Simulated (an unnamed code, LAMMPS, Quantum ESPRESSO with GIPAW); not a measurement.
# Melt-quench, DFT and GIPAW on a model yttrium aluminosilicate glass, part 2 of 3

LAMMPS, the unnamed code and Quantum ESPRESSO with GIPAW; PBE.

So far: A classical quench; Relaxing the model.

## 2. Relaxing the model (continued)

Level of this step: DFT, PBE, plane waves, PAW, scalar-relativistic, relaxation; PAW set soft_1 (unnamed code).

Step by step:

```csv
step,energy less that of the first step (eV),largest force component (eV/Å),pressure (GPa),volume (Å³)
1,0.0000,5.3048,7.14,539.74
2,-5.1477,3.0661,4.67,539.03
3,-7.5473,2.2520,2.27,544.02
4,-8.3796,1.3742,0.12,555.16
5,-9.0036,0.6405,-0.42,560.18
6,-9.5241,0.6496,-0.41,566.65
7,-9.5806,2.0440,-0.50,571.88
8,-9.9377,0.5875,-0.42,572.72
9,-10.0190,0.4718,0.20,569.09
10,-10.1738,0.3326,0.03,567.83
11,-10.2342,0.3194,0.46,566.52
12,-10.2509,0.1221,-0.12,569.12
13,-10.2330,0.2694,0.09,567.44
14,-10.2596,0.1399,0.01,568.22
15,-10.2628,0.0598,-0.01,568.09
16,-10.2629,0.0151,0.01,568.27
17*,-10.3824,0.0152,0.36,568.27
18,-10.3821,0.0855,-0.04,571.24
19,-10.3840,0.0209,-0.02,571.15
20*,-10.3902,0.0209,-0.01,571.15
```

Relaxation steps marked * repeat the geometry before them on a plane-wave basis chosen anew for their cell, so energy and pressure can jump there. Relaxation step 13 was tried and not accepted.

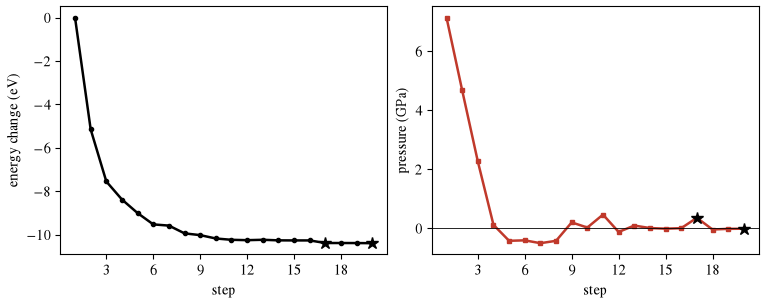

Energy and pressure along the relaxation. Stars mark steps on a basis chosen anew.

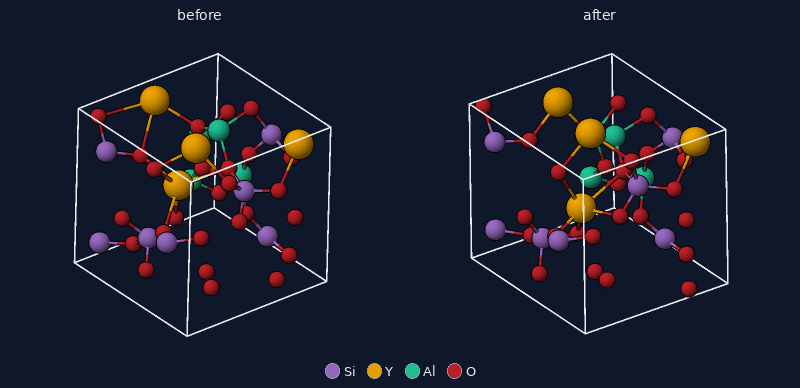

The structure before and after the relaxation, drawn at the same scale. Bonds to atoms that aren't drawn are left out.

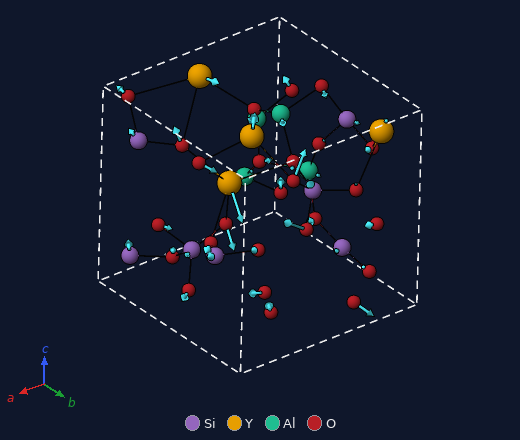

Displacements in the relaxation, scaled, measured against the changing cell; the longest in the cell stands for 1.29 Å. Bonds to atoms that aren't drawn are left out.

```
     cell as run  before  after  change
           a (Å)   8.142  8.370  +2.8 %
           b (Å)   8.142  8.291  +1.8 %
           c (Å)   8.142  8.260  +1.4 %
           α (°)   90.00  90.33  +0.4 %
           β (°)   90.00  85.22  -5.3 %
           γ (°)   90.00  89.35  -0.7 %
volume (Å³/atom)   13.16  13.93  +5.8 %
```

The atoms that moved most (Å, as changes of fractional coordinates times the final cell):

```csv
atom,dx,dy,dz,length
O27,1.053,0.147,0.727,1.289
Y9,0.271,0.951,-0.771,1.254
O41,-0.526,-0.089,0.915,1.059
O19,0.210,0.677,-0.544,0.894
Y10,-0.535,-0.544,0.234,0.798
O17,0.057,-0.675,-0.346,0.761
O37,-0.355,0.499,-0.361,0.711
O23,0.213,-0.137,0.657,0.704
```

## 3. Electric field gradients

Nuclei with spin above ½ feel the field gradient, which sets the width and offset of their lines. It is a ground-state property, so one SCF run gives it.

This step: DFT, PBE, plane waves, PAW, scalar-relativistic, field gradients; PAW set soft_1, on the relaxed atoms.

The input, input.yaml:

```yaml
crystal:
  lattice:
    - [8.36257242, 0.04752632, 0.34696045]
    - [0.04752632, 8.29079324, -0.02485025]
    - [0.34696045, -0.02485025, 8.25254832]
  atoms:
    - { symbol: Si, position: [0.06947758, 0.53562952, 0.08561099] }
    - { symbol: Si, position: [0.02046595, 0.55544363, 0.73472901] }
    - { symbol: Si, position: [0.82570922, -0.00526459, 0.12421108] }
    - { symbol: Si, position: [0.47607718, 0.81992521, 0.70110355] }
    - { symbol: Si, position: [0.88220167, 0.07138408, 0.74952929] }
    - { symbol: Si, position: [1.02788462, 0.81251195, 0.52123975] }
    - { symbol: Si, position: [0.77808895, 0.34973411, 0.22860629] }
    - { symbol: "Y", position: [0.15439361, 0.92479956, 0.93330433] }
    - { symbol: "Y", position: [0.69329026, 0.59060767, 0.51406757] }
    - { symbol: "Y", position: [0.66377853, 0.64287529, 1.01515448] }
    - { symbol: "Y", position: [0.51657561, 0.17247708, 0.93778086] }
    - { symbol: Al, position: [0.08398753, 0.36917482, 0.4028378] }
    - { symbol: Al, position: [0.18887778, 0.03436777, 0.27591938] }
    - { symbol: Al, position: [0.2461904, 0.15150679, 0.63369966] }
    - { symbol: Al, position: [0.35798151, 0.4683932, 0.81193822] }
    - { symbol: O, position: [0.93248289, 0.66433769, 0.44839872] }
    - { symbol: O, position: [0.49018733, 0.44538329, -0.0348615] }
    - { symbol: O, position: [0.90732856, 0.96337072, 0.58270438] }
    - { symbol: O, position: [0.63350666, 0.47823403, 0.27522063] }
    - { symbol: O, position: [0.33352643, 0.96216224, 0.70213877] }
    - { symbol: O, position: [0.16597472, 0.44406356, 0.21695462] }
    - { symbol: O, position: [0.42223723, 0.6253416, 0.68281265] }
    - { symbol: O, position: [0.72830431, 0.18552333, 0.76599088] }
    - { symbol: O, position: [0.37811111, 0.27387177, 0.73100584] }
    - { symbol: O, position: [0.18136585, 0.86880307, 0.40643138] }
    - { symbol: O, position: [0.71954414, 0.84449029, 0.18104377] }
    - { symbol: O, position: [0.61036364, 0.82958211, 0.55249671] }
    - { symbol: O, position: [0.88620756, 0.45590194, 0.08594985] }
    - { symbol: O, position: [0.06770416, 0.13534185, 0.76861272] }
    - { symbol: O, position: [0.00197803, 0.03989823, 0.18052102] }
    - { symbol: O, position: [0.87041192, -0.0414454, 0.92185187] }
    - { symbol: O, position: [0.14049219, 0.49219289, 0.88826755] }
    - { symbol: O, position: [0.07151527, 0.72655838, 0.07877809] }
    - { symbol: O, position: [0.82771964, 0.56414145, 0.7769702] }
    - { symbol: O, position: [0.87831222, 0.32416037, 0.38577632] }
    - { symbol: O, position: [0.72128482, 0.17598698, 0.14303668] }
    - { symbol: O, position: [0.31324911, 1.05179433, 0.09285228] }
    - { symbol: O, position: [0.10483251, 0.43411574, 0.60017294] }
    - { symbol: O, position: [0.08694284, 0.74210702, 0.70189429] }
    - { symbol: O, position: [0.20636945, 0.18879233, 0.42652805] }
    - { symbol: O, position: [0.529945, 0.83557209, 0.88743903] }
  symmetry: { detect: false }
kpoints:
  mp_grid: { grid: [2, 2, 2] }
scf:
  occupations: { method: fixed }
hamiltonian:
  xc: pbe
  pseudopotentials: { kind: paw, frozen_core: stored, paw: { folder: soft_1 } }
output:
  forces: true
  stress: true
  efg: { quadrupole_moments_barn: { Al: 0.1466, O: -0.02558 } }
  write_density: true
  write_potential: true
  elf: true
  volumetric_format: npy
```

Run with:

```console
$ dft run input.yaml --threads 4 --pin off --max-ram 14336MiB --backend cpu --events-out ev --progress --plain --runs-dir out
```

Numbers of over 12 decimals in the logs are rounded to 6 here.

What it wrote:

```text
[... set-up, SCF cycles and energies left out ...]
--- PAW observables at the nuclei: V_zz in 10²¹ V/m², potentials from the cell's mean, atoms counted from 1 ---
  atom   1  Si V_zz =    -5.206211   η = 0.7503   by run symmetry: not_imposed
            electrostatic potential = -1356.090296 V   contact ρ = none
  atom   2  Si V_zz =    +4.750024   η = 0.8830   by run symmetry: not_imposed
            electrostatic potential = -1355.666175 V   contact ρ = none
  atom   3  Si V_zz =    -5.575267   η = 0.2499   by run symmetry: not_imposed
            electrostatic potential = -1355.816105 V   contact ρ = none
  atom   4  Si V_zz =    -3.859688   η = 0.3912   by run symmetry: not_imposed
            electrostatic potential = -1356.829460 V   contact ρ = none
  atom   5  Si V_zz =    -5.048805   η = 0.6326   by run symmetry: not_imposed
            electrostatic potential = -1356.261696 V   contact ρ = none
  atom   6  Si V_zz =    +3.872797   η = 0.6358   by run symmetry: not_imposed
            electrostatic potential = -1356.474301 V   contact ρ = none
  atom   7  Si V_zz =    +2.673153   η = 0.8859   by run symmetry: not_imposed
            electrostatic potential = -1355.762718 V   contact ρ = none
  atom   8  Y  V_zz =   +12.569458   η = 0.7625   by run symmetry: not_imposed
            electrostatic potential = -5711.181043 V   contact ρ = none
  atom   9  Y  V_zz =   +10.017842   η = 0.3987   by run symmetry: not_imposed
            electrostatic potential = -5711.005301 V   contact ρ = none
  atom  10  Y  V_zz =   +11.026789   η = 0.8346   by run symmetry: not_imposed
            electrostatic potential = -5710.737014 V   contact ρ = none
  atom  11  Y  V_zz =   -13.352696   η = 0.4320   by run symmetry: not_imposed
            electrostatic potential = -5710.740430 V   contact ρ = none
  atom  12  Al V_zz =    -3.040130   η = 0.7537   by run symmetry: not_imposed   C_q = -10.7766 MHz
            electrostatic potential = -1227.141863 V   contact ρ = none
  atom  13  Al V_zz =    -3.346129   η = 0.6797   by run symmetry: not_imposed   C_q = -11.8613 MHz
            electrostatic potential = -1227.277636 V   contact ρ = none
  atom  14  Al V_zz =    +2.731794   η = 0.8065   by run symmetry: not_imposed   C_q = +9.6836 MHz
            electrostatic potential = -1226.656278 V   contact ρ = none
  atom  15  Al V_zz =    +2.514215   η = 0.7861   by run symmetry: not_imposed   C_q = +8.9123 MHz
            electrostatic potential = -1227.261747 V   contact ρ = none
  atom  16  O  V_zz =    +5.041292   η = 0.0302   by run symmetry: not_imposed   C_q = -3.1181 MHz
            electrostatic potential = -621.371857 V   contact ρ = none
  atom  17  O  V_zz =    -3.051248   η = 0.6338   by run symmetry: not_imposed   C_q = +1.8873 MHz
            electrostatic potential = -621.389820 V   contact ρ = none
  atom  18  O  V_zz =    +9.689591   η = 0.3331   by run symmetry: not_imposed   C_q = -5.9932 MHz
            electrostatic potential = -620.670844 V   contact ρ = none
  atom  19  O  V_zz =    +4.871893   η = 0.6646   by run symmetry: not_imposed   C_q = -3.0134 MHz
            electrostatic potential = -620.914671 V   contact ρ = none
  atom  20  O  V_zz =    +7.186300   η = 0.4537   by run symmetry: not_imposed   C_q = -4.4449 MHz
            electrostatic potential = -620.346312 V   contact ρ = none
  atom  21  O  V_zz =    +6.636706   η = 0.4079   by run symmetry: not_imposed   C_q = -4.1049 MHz
            electrostatic potential = -620.831990 V   contact ρ = none
  atom  22  O  V_zz =    +5.964151   η = 0.7947   by run symmetry: not_imposed   C_q = -3.6890 MHz
            electrostatic potential = -620.571694 V   contact ρ = none
  atom  23  O  V_zz =    +5.245227   η = 0.3741   by run symmetry: not_imposed   C_q = -3.2443 MHz
            electrostatic potential = -621.560764 V   contact ρ = none
  atom  24  O  V_zz =    +3.014977   η = 0.7377   by run symmetry: not_imposed   C_q = -1.8648 MHz
            electrostatic potential = -620.957812 V   contact ρ = none
  atom  25  O  V_zz =    +7.166755   η = 0.4353   by run symmetry: not_imposed   C_q = -4.4328 MHz
[...]
atom  26  O  V_zz =    +6.466435   η = 0.2462   by run symmetry: not_imposed   C_q = -3.9996 MHz
[...]
atom  27  O  V_zz =    +4.437497   η = 0.5631   by run symmetry: not_imposed   C_q = -2.7447 MHz
[...]
atom  28  O  V_zz =    +8.448938   η = 0.5563   by run symmetry: not_imposed   C_q = -5.2259 MHz
[...]
atom  29  O  V_zz =    +6.235435   η = 0.3986   by run symmetry: not_imposed   C_q = -3.8568 MHz
[...]
atom  30  O  V_zz =    +7.784418   η = 0.3655   by run symmetry: not_imposed   C_q = -4.8148 MHz
[...]
atom  31  O  V_zz =    +8.267981   η = 0.4100   by run symmetry: not_imposed   C_q = -5.1139 MHz
[...]
atom  32  O  V_zz =    -9.526211   η = 0.2967   by run symmetry: not_imposed   C_q = +5.8922 MHz
[...]
atom  33  O  V_zz =    +5.149120   η = 0.6376   by run symmetry: not_imposed   C_q = -3.1848 MHz
[...]
atom  34  O  V_zz =    +6.643817   η = 0.9339   by run symmetry: not_imposed   C_q = -4.1093 MHz
            electrostatic potential = -620.696725 V   contact ρ = none
  atom  35  O  V_zz =    +6.213278   η = 0.5161   by run symmetry: not_imposed   C_q = -3.8430 MHz
            electrostatic potential = -620.586864 V   contact ρ = none
  atom  36  O  V_zz =    +8.989918   η = 0.6988   by run symmetry: not_imposed   C_q = -5.5605 MHz
            electrostatic potential = -619.326340 V   contact ρ = none
  atom  37  O  V_zz =    +3.824618   η = 0.5369   by run symmetry: not_imposed   C_q = -2.3656 MHz
            electrostatic potential = -621.332805 V   contact ρ = none
  atom  38  O  V_zz =    +6.952522   η = 0.2745   by run symmetry: not_imposed   C_q = -4.3003 MHz
            electrostatic potential = -620.764512 V   contact ρ = none
  atom  39  O  V_zz =    -7.998570   η = 0.6719   by run symmetry: not_imposed   C_q = +4.9473 MHz
            electrostatic potential = -620.106379 V   contact ρ = none
  atom  40  O  V_zz =    -5.378254   η = 0.6801   by run symmetry: not_imposed   C_q = +3.3266 MHz
            electrostatic potential = -620.289091 V   contact ρ = none
  atom  41  O  V_zz =    +3.628636   η = 0.2617   by run symmetry: not_imposed   C_q = -2.2444 MHz
            electrostatic potential = -621.249695 V   contact ρ = none
--- Band table (eV; the first three rows and the last of 8) ---
[...]
```

It took 30 s on 4 threads of Arm Neoverse V1, shared host; peak memory 2.3 GiB.

The largest coupling is 11.9 MHz, on Al13 (Al[4]).

## 4. Ground state in pw.x

The magnetic response is built on the occupied wave functions of its own program, converged tightly since errors pass straight into the currents. One k-point at (¼, ¼, ¼) stands for the zone, which converges faster than Γ at the same cost.

A patched development version of Quantum ESPRESSO. The PAW files were made with ld1.x from the pslibrary 1.0.0 recipes, with GIPAW reconstruction switched on.

The input, scf.in:

```
&control
  calculation = 'scf'
  prefix = 'x'
  outdir = './tmp/'
  pseudo_dir = './'
/
&system
  ibrav = 0
  nat = 41
  ntyp = 4
  ecutwfc = 50
  ecutrho = 330
  nbnd = 120
  nosym = .true.
/
&electrons
  conv_thr = 1.0d-09
  mixing_beta = 0.7
  electron_maxstep = 100
/
ATOMIC_SPECIES
  Si 28.085 Si.pbe-n-kjpaw_psl.1.0.0-gipaw.UPF
  Y 88.906 Y.pbe-spn-kjpaw_psl.1.0.0-gipaw.UPF
  Al 26.982 Al.pbe-n-kjpaw_psl.1.0.0-gipaw.UPF
  O 15.999 O.pbe-n-kjpaw_psl.1.0.0-gipaw.UPF
CELL_PARAMETERS angstrom
  8.36257242 0.04752632 0.34696045
  0.04752632 8.29079324 -0.02485025
  0.34696045 -0.02485025 8.25254832
ATOMIC_POSITIONS crystal
  Si 0.06947758 0.53562952 0.08561099
  Si 0.02046595 0.55544363 0.73472901
  Si 0.82570922 -0.00526459 0.12421108
  Si 0.47607718 0.81992521 0.70110355
  Si 0.88220167 0.07138408 0.74952929
  Si 1.02788462 0.81251195 0.52123975
  Si 0.77808895 0.34973411 0.22860629
  Y 0.15439361 0.92479956 0.93330433
  Y 0.69329026 0.59060767 0.51406757
  Y 0.66377853 0.64287529 1.01515448
  Y 0.51657561 0.17247708 0.93778086
  Al 0.08398753 0.36917482 0.40283780
  Al 0.18887778 0.03436777 0.27591938
  Al 0.24619040 0.15150679 0.63369966
  Al 0.35798151 0.46839320 0.81193822
  O 0.93248289 0.66433769 0.44839872
  O 0.49018733 0.44538329 -0.03486150
  O 0.90732856 0.96337072 0.58270438
  O 0.63350666 0.47823403 0.27522063
  O 0.33352643 0.96216224 0.70213877
  O 0.16597472 0.44406356 0.21695462
  O 0.42223723 0.62534160 0.68281265
  O 0.72830431 0.18552333 0.76599088
  O 0.37811111 0.27387177 0.73100584
  O 0.18136585 0.86880307 0.40643138
  O 0.71954414 0.84449029 0.18104377
  O 0.61036364 0.82958211 0.55249671
  O 0.88620756 0.45590194 0.08594985
  O 0.06770416 0.13534185 0.76861272
  O 0.00197803 0.03989823 0.18052102
  O 0.87041192 -0.04144540 0.92185187
  O 0.14049219 0.49219289 0.88826755
  O 0.07151527 0.72655838 0.07877809
  O 0.82771964 0.56414145 0.77697020
  O 0.87831222 0.32416037 0.38577632
  O 0.72128482 0.17598698 0.14303668
  O 0.31324911 1.05179433 0.09285228
  O 0.10483251 0.43411574 0.60017294
  O 0.08694284 0.74210702 0.70189429
  O 0.20636945 0.18879233 0.42652805
  O 0.52994500 0.83557209 0.88743903
K_POINTS crystal
  1
  0.25 0.25 0.25 1
```

Run with:

```console
$ mpirun -np 4 pw.x -in scf.in > scf.out
```

What it wrote:

```text
bravais-lattice index     =            0
     lattice parameter (alat)  =      15.8168  a.u.
     unit-cell volume          =    3854.2840 (a.u.)^3
     number of atoms/cell      =           41
     number of atomic types    =            4
     number of electrons       =       240.00
     number of Kohn-Sham states=          120
     kinetic-energy cutoff     =      50.0000  Ry
     charge density cutoff     =     330.0000  Ry
     scf convergence threshold =      1.0E-09
     mixing beta               =       0.7000
     number of iterations used =            8  plain     mixing
     Exchange-correlation= SLA-PW-PBX-PBC
                           (   1   4   3   4   0   0   0)
[...]
Si                4.00    28.08500     Si( 1.00)
     Y                11.00    88.90600     Y ( 1.00)
     Al                3.00    26.98200     Al( 1.00)
     O                 6.00    15.99900     O ( 1.00)

     No symmetry found
[...]
number of k points=     1
[...]
Dense  grid:   390163 G-vectors     FFT dimensions: (  96,  96,  96)

     Smooth grid:   184113 G-vectors     FFT dimensions: (  72,  72,  72)

     Check: negative core charge=   -0.000003

     Initial potential from superposition of free atoms

     starting charge     239.9706, renormalised to     240.0000
     Starting wfcs are  200 randomized atomic wfcs

     Self-consistent Calculation

     iteration #  1     ecut=    50.00 Ry     beta= 0.70
     Davidson diagonalization with overlap
     ethr =  1.00E-02,  avg # of iterations =  1.0

     total energy              =   -2695.09966569 Ry
     estimated scf accuracy    <      13.30352726 Ry

     iteration #  2     ecut=    50.00 Ry     beta= 0.70
     Davidson diagonalization with overlap
     ethr =  5.54E-03,  avg # of iterations =  6.0

     total energy              =   -2702.72402819 Ry
     estimated scf accuracy    <       6.65833758 Ry

     iteration #  3     ecut=    50.00 Ry     beta= 0.70
     Davidson diagonalization with overlap
     ethr =  2.77E-03,  avg # of iterations =  2.0

     total energy              =   -2702.42394003 Ry
     estimated scf accuracy    <       1.72268486 Ry

     iteration #  4     ecut=    50.00 Ry     beta= 0.70
     Davidson diagonalization with overlap
     ethr =  7.18E-04,  avg # of iterations =  8.0

     total energy              =   -2703.61119923 Ry
     estimated scf accuracy    <       0.73326183 Ry

     iteration #  5     ecut=    50.00 Ry     beta= 0.70
     Davidson diagonalization with overlap
     ethr =  3.06E-04,  avg # of iterations =  2.0

     total energy              =   -2703.49468912 Ry
     estimated scf accuracy    <       0.22420600 Ry

     iteration #  6     ecut=    50.00 Ry     beta= 0.70
     Davidson diagonalization with overlap
     ethr =  9.34E-05,  avg # of iterations = 10.0

     total energy              =   -2703.80801216 Ry
     estimated scf accuracy    <       1.92600201 Ry

[...]
total energy              =   -2703.73665426 Ry
[...]
iteration # 25     ecut=    50.00 Ry     beta= 0.70
     Davidson diagonalization with overlap
     ethr =  2.21E-12,  avg # of iterations = 10.0

     total energy              =   -2703.73665426 Ry
     estimated scf accuracy    <          4.1E-09 Ry

     iteration # 26     ecut=    50.00 Ry     beta= 0.70
     Davidson diagonalization with overlap
     ethr =  1.70E-12,  avg # of iterations =  2.0

     total energy              =   -2703.73665426 Ry
     estimated scf accuracy    <          2.6E-09 Ry

     iteration # 27     ecut=    50.00 Ry     beta= 0.70
     Davidson diagonalization with overlap
     ethr =  1.09E-12,  avg # of iterations =  5.0

     End of self-consistent calculation
     [one-electron energies left out]

!    total energy              =   -2703.73665426 Ry
     total all-electron energy =    -37004.240938 Ry
     estimated scf accuracy    <          1.5E-10 Ry

     The total energy is the sum of the following terms:
     one-electron contribution =    -641.94419755 Ry
     hartree contribution      =     453.72037029 Ry
     xc contribution           =    -323.26635206 Ry
     ewald contribution        =    -751.63974251 Ry
     one-center paw contrib.   =   -1440.60673244 Ry

     convergence has been achieved in  27 iterations
[...]
JOB DONE.
```

[end of part 2 of 3]

[Banner, clock, file and message-heading lines were taken out of the pw.x and gipaw.x logs.]

[Logs are printed without paths, hosts, clocks, repeated set-up lines and the standing remarks that a program may print on its own settings, such as how far it seeks lower states.]

[Hosts, paths, dates, database ids (printed as entryN), source tags and the programs' standing remarks are cut or masked in the printed files.]

[Where a shifted k mesh is named, it is that of the shielding runs; field gradients and relaxations by the unnamed code can have run on the unshifted mesh.]

[This study's Quantum ESPRESSO runs used a patched development version (8.0dev).]
